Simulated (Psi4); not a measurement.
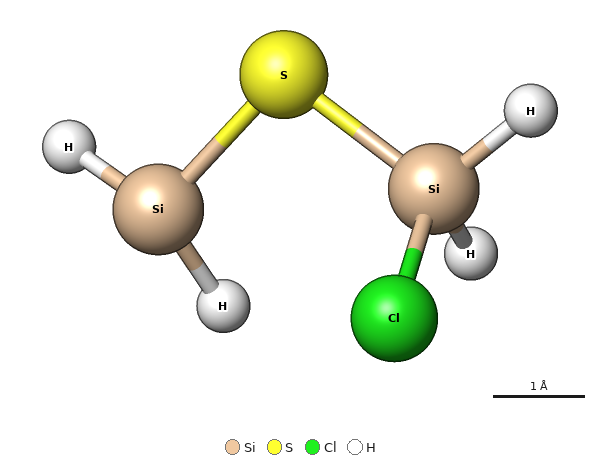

Figure 1. The input geometry (ball-and-stick view, seen at a tilt). Bond lengths as drawn: Cl–Si 2.05 Å, H–Si 1.48 to 1.49 Å and S–Si 2.12 to 2.14 Å.

**Energy and gradient calculation of Si2H4SCl**

The run: energy and gradient calculation of Si2H4SCl, multiplicity 2, SMILES [SiH2]S[SiH2]Cl. Method and program: B3LYP/def2-SVP, UKS (Psi4 1.11).

The geometry comes from this level: PBE0-D4/def2-TZVP.

**The input (calc.dat)**
```
memory 1.6 GB

molecule molecule1 {
  0 2
  Si    -0.830000     1.647200     0.145600
  S      0.976900     0.723000     0.822600
  Si     0.614000    -1.237900     0.096600
  Cl    -1.107300    -2.038700     0.879200
  H     -1.242500     1.052400    -1.158400
  H     -0.531700     3.098400     0.001500
  H      0.452700    -1.236900    -1.373300
  H      1.760100    -2.064600     0.530300
  units angstrom
  symmetry c1
}

set basis def2-SVP
set reference uks
set scf_type df
set damping_percentage 30

E, wfn = gradient("b3lyp", return_wfn=True)
print_variables()
```

Run on 1 thread of Intel Xeon (Granite Rapids), 16 GiB of memory available, shared host.

Command:
```bash
psi4 -i calc.dat -o calc.out -n 1
```

**The program's output**
```
Psi4 1.11 release

gradient() will perform analytic gradient computation.

   => Loading Basis Set <=

    Name: DEF2-SVP
    Role: ORBITAL
    Keyword: BASIS

         ---------------------------------------------------------
                                   SCF
                              UKS Reference
                        1 Threads,   1525 MiB Core
         ---------------------------------------------------------

  ==> Geometry <==

    Molecular point group: c1
    Full point group: C1

    Geometry (in Angstrom), charge = 0, multiplicity = 2:

       Center              X                  Y                   Z               Mass
    ------------   -----------------  -----------------  -----------------  -----------------
         SI          -0.726881093148     1.929791974049    -0.341339364905    27.976926534650
         S            1.080018906852     1.005591974049     0.335660635095    31.972071174400
         SI           0.717118906852    -0.955308025951    -0.390339364905    27.976926534650
         CL          -1.004181093148    -1.756108025951     0.392260635095    34.968852682000
         H           -1.139381093148     1.334991974049    -1.645339364905     1.007825032230
         H           -0.428581093148     3.380991974049    -0.485439364905     1.007825032230
         H            0.555818906852    -0.954308025951    -1.860239364905     1.007825032230
         H            1.863218906852    -1.782008025951     0.043360635095     1.007825032230

  Running in c1 symmetry.

  Rotational constants: A =      0.13733  B =      0.05344  C =      0.04252 [cm^-1]
  Rotational constants: A =   4117.17105  B =   1602.05921  C =   1274.83419 [MHz]
  Nuclear repulsion =  330.233277167584390

  Charge       = 0
  Multiplicity = 2
  Electrons    = 65
  Nalpha       = 33
  Nbeta        = 32

  ==> Algorithm <==

  SCF Algorithm Type is DF.
  DIIS enabled.
  MOM disabled.
  Fractional occupation disabled.
  Guess Type is SAD.
  Energy threshold   = 1.00e-08
  Density threshold  = 1.00e-08
  Integral threshold = 1.00e-12

  ==> Primary Basis <==

  Basis Set: DEF2-SVP
    Blend: DEF2-SVP
    Number of shells: 44
    Number of basis functions: 92
    Number of Cartesian functions: 96
    Spherical Harmonics?: true
    Max angular momentum: 2

  ==> DFT Potential <==

   => LibXC <=

    Version 7.1.2

   => Composite Functional: B3LYP <=

    B3LYP Hyb-GGA Exchange-Correlation Functional

    Deriv               =              1
    GGA                 =           TRUE
    Meta                =          FALSE

    Exchange Hybrid     =           TRUE
    MP2 Hybrid          =          FALSE

   => Exchange Functionals <=

    0.0800   Slater exchange
    0.7200         Becke 88

   => Exact (HF) Exchange <=

    0.2000               HF

   => Correlation Functionals <=

    0.1900   Vosko, Wilk & Nusair (VWN5_RPA)
    0.8100   Lee, Yang & Parr

   => LibXC Density Thresholds  <==

    XC_HYB_GGA_XC_B3LYP:  1.00E-15

   => Molecular Quadrature <=

    Radial Scheme          =       TREUTLER
    Pruning Scheme         =           NONE
    Nuclear Scheme         =       TREUTLER

    Blocking Scheme        =         OCTREE
    BS radius alpha        =              1
    Pruning alpha          =              1
    Radial Points          =             75
    Spherical Points       =            302
    Total Points           =         170576
    Total Blocks           =           1342
    Max Points             =            256
    Max Functions          =             88
    Weights Tolerance      =       1.00E-15

   => Loading Basis Set <=

    Name: (DEF2-SVP AUX)
    Role: JKFIT
    Keyword: DF_BASIS_SCF

  ==> Integral Setup <==

  DFHelper Memory: AOs need 0.039 GiB; user supplied 0.787 GiB.
  SCF_SUBTYPE=INCORE selected. In-core MEM_DF algorithm will be used.
  Using in-core AOs.

  ==> MemDFJK: Density-Fitted J/K Matrices <==

    J tasked:                   Yes
    K tasked:                   Yes
    wK tasked:                   No
    Memory [MiB]:               806
    Algorithm:                 Core
    Schwarz Cutoff:           1E-12
    Mask sparsity (%):       4.7732
    Fitting Condition:        1E-10

   => Auxiliary Basis Set <=

  Basis Set: (DEF2-SVP AUX)
    Blend: DEF2-UNIVERSAL-JKFIT
    Number of shells: 176
    Number of basis functions: 584
    Number of Cartesian functions: 700
    Spherical Harmonics?: true
    Max angular momentum: 4

  Cached 100.0% of DFT collocation blocks in 0.330 [GiB].

  Minimum eigenvalue in the overlap matrix is 8.9636793834E-03.
  Reciprocal condition number of the overlap matrix is 2.0616022261E-03.
    Using symmetric orthogonalization.

  ==> Pre-Iterations <==

  SCF Guess: Superposition of Atomic Densities via on-the-fly atomic UHF (no occupation information).

   -------------------------
    Irrep   Nso     Nmo
   -------------------------
     A         92      92
   -------------------------
    Total      92      92
   -------------------------

  ==> Iterations <==

                           Total Energy        Delta E     RMS |[F,P]|

   @DF-UKS iter SAD: -1439.18256893508214   -1.43918e+03   0.00000e+00
   @DF-UKS iter   1: -1439.38895314042725   -2.06384e-01   3.18955e-03 DIIS/ADIIS
   @DF-UKS iter   2: -1439.41824560883606   -2.92925e-02   2.16729e-03 DIIS/ADIIS/DAMP=30%
   @DF-UKS iter   3: -1438.78937249880551    6.28873e-01   4.22906e-04 DIIS/ADIIS/DAMP=30%
   @DF-UKS iter   4: -1439.35253505449691   -5.63163e-01   3.18619e-04 DIIS/ADIIS/DAMP=30%
   @DF-UKS iter   5: -1439.40416800876892   -5.16330e-02   1.58501e-04 DIIS/ADIIS/DAMP=30%
   @DF-UKS iter   6: -1439.39867009325553    5.49792e-03   5.13035e-05 DIIS/DAMP=30%
   @DF-UKS iter   7: -1439.42313103142624   -2.44609e-02   2.04979e-05 DIIS/DAMP=30%
   @DF-UKS iter   8: -1439.43505043871960   -1.19194e-02   9.84398e-06 DIIS/DAMP=30%
   @DF-UKS iter   9: -1439.43926516772740   -4.21473e-03   6.66787e-06 DIIS/DAMP=30%
   @DF-UKS iter  10: -1439.44030465211290   -1.03948e-03   3.86990e-06 DIIS/DAMP=30%
   @DF-UKS iter  11: -1439.44079254255962   -4.87890e-04   2.34515e-06 DIIS/DAMP=30%
   @DF-UKS iter  12: -1439.44092968358018   -1.37141e-04   9.86106e-07 DIIS/DAMP=30%
   @DF-UKS iter  13: -1439.44135745943595   -4.27776e-04   6.55623e-07 DIIS/DAMP=30%
   @DF-UKS iter  14: -1439.44143850458886   -8.10452e-05   3.75425e-07 DIIS/DAMP=30%
   @DF-UKS iter  15: -1439.44143068632047    7.81827e-06   1.95243e-07 DIIS/DAMP=30%
   @DF-UKS iter  16: -1439.44160181208531   -1.71126e-04   6.97179e-08 DIIS/DAMP=30%
   @DF-UKS iter  17: -1439.44155999236250    4.18197e-05   3.97003e-08 DIIS/DAMP=30%
   @DF-UKS iter  18: -1439.44156249913226   -2.50677e-06   1.06528e-08 DIIS/DAMP=30%
   @DF-UKS iter  19: -1439.44156650257628   -4.00344e-06   9.25104e-09 DIIS/DAMP=30%
   @DF-UKS iter  20: -1439.44156304332228    3.45925e-06   3.11634e-09 DIIS/DAMP=30%
   @DF-UKS iter  21: -1439.44156273211570    3.11207e-07   1.67099e-09 DIIS/DAMP=30%
   @DF-UKS iter  22: -1439.44156276548028   -3.33646e-08   1.08507e-09 DIIS/DAMP=30%
   @DF-UKS iter  23: -1439.44156270699273    5.84876e-08   3.89893e-10 DIIS/DAMP=30%
   @DF-UKS iter  24: -1439.44156267299127    3.40015e-08   1.67957e-10 DIIS/DAMP=30%
   @DF-UKS iter  25: -1439.44156268551910   -1.25278e-08   9.42168e-11 DIIS/DAMP=30%
   @DF-UKS iter  26: -1439.44156269591917   -1.04001e-08   7.45075e-11 DIIS/DAMP=30%
   @DF-UKS iter  27: -1439.44156269704763   -1.12846e-09   4.99585e-11 DIIS/DAMP=30%
  Energy and wave function converged.

  ==> Post-Iterations <==

   Electrons on quadrature grid:
      Nalpha   =   33.0000101783 ; deviation = 1.018e-05
      Nbeta    =   32.0000052806 ; deviation = 5.281e-06
      Ntotal   =   65.0000154588 ; deviation = 1.546e-05

   @Spin Contamination Metric:   1.513754663E-03
   @S^2 Expected:                7.500000000E-01
   @S^2 Observed:                7.515137547E-01
   @S   Expected:                5.000000000E-01
   @S   Observed:                5.000000000E-01

    Orbital Energies [Eh]
    ---------------------

    Alpha Occupied:

       1A   -101.502547     2A    -88.847360     3A    -66.175423
       4A    -66.141536     5A     -9.458623     6A     -7.946489
       7A     -7.224992     8A     -7.218899     9A     -7.218523
      10A     -5.913342    11A     -5.911378    12A     -5.908058
      13A     -5.341915    14A     -5.312353    15A     -3.705603
      16A     -3.703589    17A     -3.701488    18A     -3.676509
      19A     -3.673754    20A     -3.671480    21A     -0.834791
      22A     -0.746948    23A     -0.553603    24A     -0.519111
      25A     -0.408099    26A     -0.405835    27A     -0.394166
      28A     -0.357572    29A     -0.349714    30A     -0.325113
      31A     -0.316278    32A     -0.298642    33A     -0.215660

    Alpha Virtual:

      34A     -0.003430    35A      0.006120    36A      0.016057
      37A      0.033127    38A      0.057981    39A      0.059407
      40A      0.099705    41A      0.162380    42A      0.213998
      43A      0.261803    44A      0.274646    45A      0.298007
      46A      0.308143    47A      0.333792    48A      0.343278
      49A      0.366696    50A      0.372491    51A      0.387615
      52A      0.448690    53A      0.465581    54A      0.494478
      55A      0.526153    56A      0.532058    57A      0.541275
      58A      0.559075    59A      0.595046    60A      0.612599
      61A      0.670991    62A      0.681852    63A      0.723436
      64A      0.738248    65A      0.753816    66A      0.767679
      67A      0.774938    68A      0.805122    69A      0.822628
      70A      0.867182    71A      0.881326    72A      0.888287
      73A      0.916115    74A      0.918302    75A      0.966269
      76A      0.989651    77A      1.019691    78A      1.131775
      79A      1.196198    80A      1.334234    81A      1.441463
      82A      1.476495    83A      1.561743    84A      1.571088
      85A      1.589214    86A      1.616299    87A      1.680740
      88A      1.716875    89A      1.994354    90A      2.024910
      91A      2.161426    92A      2.176675

    Beta Occupied:

       1A   -101.502506     2A    -88.846604     3A    -66.175412
       4A    -66.138316     5A     -9.458585     6A     -7.945749
       7A     -7.224907     8A     -7.218851     9A     -7.218478
      10A     -5.912576    11A     -5.910596    12A     -5.906323
      13A     -5.341901    14A     -5.308370    15A     -3.705580
      16A     -3.703571    17A     -3.701469    18A     -3.671745
      19A     -3.669129    20A     -3.666965    21A     -0.834483
      22A     -0.742216    23A     -0.548063    24A     -0.506749
      25A     -0.406226    26A     -0.403836    27A     -0.391401
      28A     -0.351848    29A     -0.343996    30A     -0.323437
      31A     -0.314567    32A     -0.286638

    Beta Virtual:

      33A     -0.111201    34A      0.003991    35A      0.008804
      36A      0.025354    37A      0.037285    38A      0.059906
      39A      0.070254    40A      0.109312    41A      0.171133
      42A      0.218827    43A      0.265070    44A      0.276513
      45A      0.300804    46A      0.313124    47A      0.342061
      48A      0.352198    49A      0.374614    50A      0.386242
      51A      0.417879    52A      0.452686    53A      0.478826
      54A      0.499657    55A      0.533103    56A      0.545282
      57A      0.548314    58A      0.565527    59A      0.603287
      60A      0.615418    61A      0.676872    62A      0.691846
      63A      0.727449    64A      0.744046    65A      0.756595
      66A      0.769378    67A      0.776611    68A      0.808013
      69A      0.830395    70A      0.872387    71A      0.889742
      72A      0.892646    73A      0.919760    74A      0.921560
      75A      0.967446    76A      0.990114    77A      1.020878
      78A      1.136741    79A      1.199316    80A      1.335167
      81A      1.449539    82A      1.477629    83A      1.571193
      84A      1.575758    85A      1.591676    86A      1.617475
      87A      1.688469    88A      1.717921    89A      2.001683
      90A      2.026553    91A      2.168400    92A      2.178829

    Final Occupation by Irrep:
              A
    DOCC [    32 ]
    SOCC [     1 ]
    NA   [    33 ]
    NB   [    32 ]

  @DF-UKS Final Energy: -1439.44156269704763

   => Energetics <=

    Nuclear Repulsion Energy =            330.2332771675843901
    One-Electron Energy =               -2647.8836726542313045
    Two-Electron Energy =                 956.6369086351347732
    DFT Exchange-Correlation Energy =     -78.4280758455354032
    Empirical Dispersion Energy =           0.0000000000000000
    VV10 Nonlocal Energy =                  0.0000000000000000
    Total Energy =                      -1439.4415626970478570

  UHF NO Occupations:
  HONO-2 :   31  A 1.9999236
  HONO-1 :   32  A 1.9994333
  HONO-0 :   33  A 1.0000000
  LUNO+0 :   34  A 0.0005667
  LUNO+1 :   35  A 0.0000764
  LUNO+2 :   36  A 0.0000512
  LUNO+3 :   37  A 0.0000422

Computation Completed

Properties will be evaluated at   0.000000,   0.000000,   0.000000 [a0]

Properties computed using the SCF density matrix

 Multipole Moments:

 ------------------------------------------------------------------------------------
     Multipole            Electronic (a.u.)      Nuclear  (a.u.)        Total (a.u.)
 ------------------------------------------------------------------------------------

 L = 1.  Multiply by 2.5417464519 to convert [e a0] to [Debye]
 Dipole X            :         -1.6561278            1.7454057            0.0892780
 Dipole Y            :         -3.4448044            3.5112591            0.0664547
 Dipole Z            :          3.7251423           -4.0669906           -0.3418483
 Magnitude           :                                                    0.3595094

 ------------------------------------------------------------------------------------

	total time  =         13 seconds =       0.22 minutes

         ------------------------------------------------------------
                                   SCF GRAD
         ------------------------------------------------------------

  ==> Geometry <==

    Molecular point group: c1
    Full point group: C1

    Geometry (in Angstrom), charge = 0, multiplicity = 2:

       Center              X                  Y                   Z               Mass
    ------------   -----------------  -----------------  -----------------  -----------------
         SI          -0.726881093148     1.929791974049    -0.341339364905    27.976926534650
         S            1.080018906852     1.005591974049     0.335660635095    31.972071174400
         SI           0.717118906852    -0.955308025951    -0.390339364905    27.976926534650
         CL          -1.004181093148    -1.756108025951     0.392260635095    34.968852682000
         H           -1.139381093148     1.334991974049    -1.645339364905     1.007825032230
         H           -0.428581093148     3.380991974049    -0.485439364905     1.007825032230
         H            0.555818906852    -0.954308025951    -1.860239364905     1.007825032230
         H            1.863218906852    -1.782008025951     0.043360635095     1.007825032230

  Nuclear repulsion =  330.233277167584390

  ==> Basis Set <==

  Basis Set: DEF2-SVP
    Blend: DEF2-SVP
    Number of shells: 44
    Number of basis functions: 92
    Number of Cartesian functions: 96
    Spherical Harmonics?: true
    Max angular momentum: 2

  ==> DFJKGrad: Density-Fitted SCF Gradients <==

    Gradient:                    1
    J tasked:                  Yes
    K tasked:                  Yes
    wK tasked:                  No
    Integrals threads:           1
    Memory [MiB]:             1144
    Schwarz Cutoff:          1E-12
    Fitting Condition:       1E-10

   => Auxiliary Basis Set <=

  Basis Set: (DEF2-SVP AUX)
    Blend: DEF2-UNIVERSAL-JKFIT
    Number of shells: 176
    Number of basis functions: 584
    Number of Cartesian functions: 700
    Spherical Harmonics?: true
    Max angular momentum: 4

  ==> DFT Potential <==

   => LibXC <=

    Version 7.1.2

   => Composite Functional: B3LYP <=

    B3LYP Hyb-GGA Exchange-Correlation Functional

    Deriv               =              1
    GGA                 =           TRUE
    Meta                =          FALSE

    Exchange Hybrid     =           TRUE
    MP2 Hybrid          =          FALSE

   => Exchange Functionals <=

    0.0800   Slater exchange
    0.7200         Becke 88

   => Exact (HF) Exchange <=

    0.2000               HF

   => Correlation Functionals <=

    0.1900   Vosko, Wilk & Nusair (VWN5_RPA)
    0.8100   Lee, Yang & Parr

   => LibXC Density Thresholds  <==

    XC_HYB_GGA_XC_B3LYP:  1.00E-15

   => Molecular Quadrature <=

    Radial Scheme          =       TREUTLER
    Pruning Scheme         =           NONE
    Nuclear Scheme         =       TREUTLER

    Blocking Scheme        =         OCTREE
    BS radius alpha        =              1
    Pruning alpha          =              1
    Radial Points          =             75
    Spherical Points       =            302
    Total Points           =         170576
    Total Blocks           =           1342
    Max Points             =            256
    Max Functions          =             88
    Weights Tolerance      =       1.00E-15

  -Total Gradient:
     Atom            X                  Y                   Z
    ------   -----------------  -----------------  -----------------
       1        0.007745397518    -0.005011673911    -0.000358544681
       2       -0.008271055241    -0.004092994618    -0.004776273310
       3       -0.006279774666     0.005538307615     0.004407425202
       4        0.009126680357     0.004474234818    -0.004228197360
       5        0.000600944377     0.000415552683     0.002259017940
       6       -0.000288244747    -0.002196190707     0.000432217453
       7       -0.000648798802     0.000122702821     0.002309897082
       8       -0.001968682982     0.000845461274    -0.000086540296

	total time  =          1 seconds =       0.02 minutes

  Variable Map:
  ----------------------------------------------------------------------------
  "CURRENT ENERGY"              =>   -1439.441562697048
  "CURRENT REFERENCE ENERGY"    =>   -1439.441562697048
  "DD SOLVATION ENERGY"         =>       0.000000000000
  "DFT FUNCTIONAL TOTAL ENERGY" =>   -1439.441562697048
  "DFT TOTAL ENERGY"            =>   -1439.441562697048
  "DFT VV10 ENERGY"             =>       0.000000000000
  "DFT XC ENERGY"               =>     -78.428075845535
  "GRID ELECTRONS ALPHA"        =>      33.000010178281
  "GRID ELECTRONS BETA"         =>      32.000005280563
  "GRID ELECTRONS TOTAL"        =>      65.000015458844
  "NUCLEAR REPULSION ENERGY"    =>     330.233277167584
  "ONE-ELECTRON ENERGY"         =>   -2647.883672654231
  "PCM POLARIZATION ENERGY"     =>       0.000000000000
  "PE ENERGY"                   =>       0.000000000000
  "SCF ITERATION ENERGY"        =>   -1439.441562697048
  "SCF ITERATIONS"              =>      27.000000000000
  "SCF TOTAL ENERGY"            =>   -1439.441562697048
  "TWO-ELECTRON ENERGY"         =>     956.636908635135
  "XC GRID RADIAL POINTS"       =>      75.000000000000
  "XC GRID SPHERICAL POINTS"    =>     302.000000000000
  "XC GRID TOTAL POINTS"        =>  170576.000000000000

  Array Variable Map:
  ----------------------------------------------------------------------------
  "CURRENT DIPOLE"              =>       0.089277995604 ... -0.341848287267 1 by 3
  "CURRENT GRADIENT"            =>       0.007745397518 ... -0.000086540296 8 by 3
  "DFT TOTAL GRADIENT"          =>       0.007745397518 ... -0.000086540296 8 by 3
  "SCF DIPOLE"                  =>       0.089277995604 ... -0.341848287267 1 by 3
  "SCF TOTAL ENERGIES"          =>   -1439.182568935082 ... -1439.441562697048 1 by 28
  "SCF TOTAL GRADIENT"          =>       0.007745397518 ... -0.000086540296 8 by 3

    Psi4 run time: 0:00:14.37
```

**Summary**

- outcome: converged
- total energy: −1439.441563 hartree
- basis functions: 92
- largest force: 0.566 eV/Å
- ⟨S²⟩: 0.752
- dipole moment: 0.91 D
- wall time: 15 s
- peak memory: 0.57 GiB
